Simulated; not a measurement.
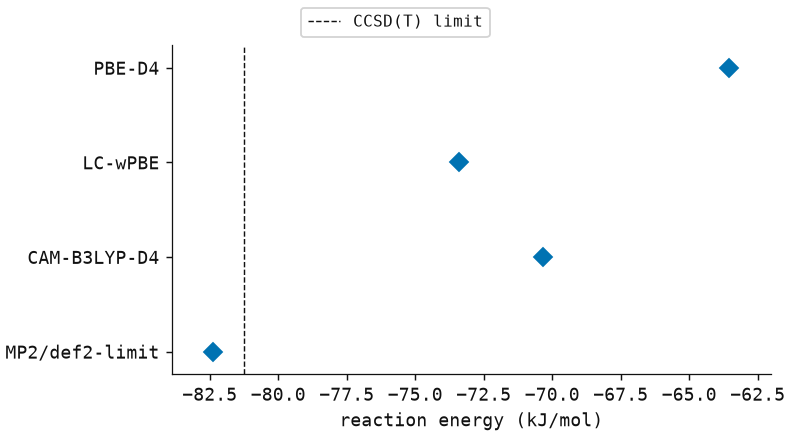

Electronic reaction energy of C₆H₆O₃ (Oc1ccc(O)c(O)c1) + H₂ ([H][H]) → C₆H₆O₂ (Oc1ccc(O)cc1) + H₂O (O) (SMILES in brackets) at several levels (functionals in def2-TZVPP unless a basis is named), isolated molecules at PBE0-D4 triple-zeta geometries, minima by their frequencies, no zero-point or thermal terms. The line is frozen-core CCSD(T) at the basis limit (MP2 extrapolated from triple and quadruple zeta, plus CCSD(T) less MP2 in a smaller set). No dispersion term is added to LC-wPBE.

> What do zero-point energy and temperature add?

Zero-point change 18.7 kJ/mol; at 298.15 K and 1 bar the CCSD(T) limit plus thermal terms gives an enthalpy of reaction of −64.7 and a free energy of −72.5 kJ/mol (harmonic PBE0-D4 modes, ideal gas).

> Give the values.

```tsv
level	kJ/mol	less CCSD(T) limit
PBE-D4	−63.5	17.7
LC-wPBE	−73.4	7.8
CAM-B3LYP-D4	−70.3	10.9
MP2/def2-limit	−82.4	−1.1
CCSD(T) limit	−81.2	0.0
```
